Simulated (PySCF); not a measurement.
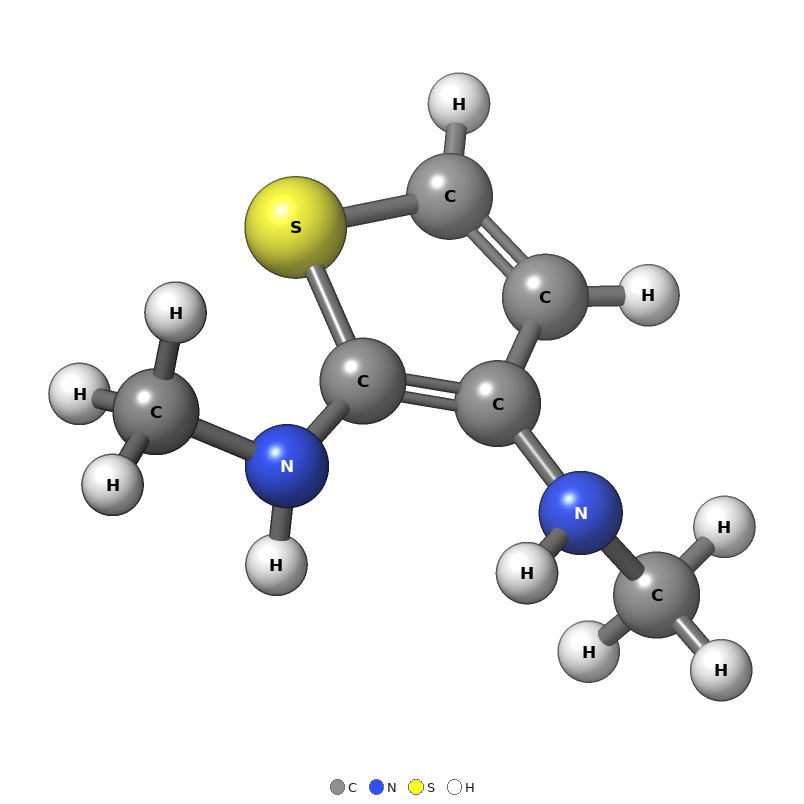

Computed geometry: GFN2-xTB optimisation. No frequency run is at hand to confirm it as a minimum. Properties computed with PBE0/pcSseg-1, gas phase (PySCF 2.14.0).

What does the calculation give?

The species is C6H10N2S (`CNc1ccsc1NC`).
- dipole moment: 2.22 D
- HOMO energy (Kohn–Sham orbital): −5.06 eV
- LUMO energy (Kohn–Sham orbital): 0.19 eV
- HOMO–LUMO gap: 5.26 eV

Run time: the PBE0/pcSseg-1 NMR shielding run behind this (19 atoms in its input) took 39 s (wall time) on one thread of Arm Neoverse V1, with a peak memory of 0.94 GiB. The host was shared, so the time is rough.
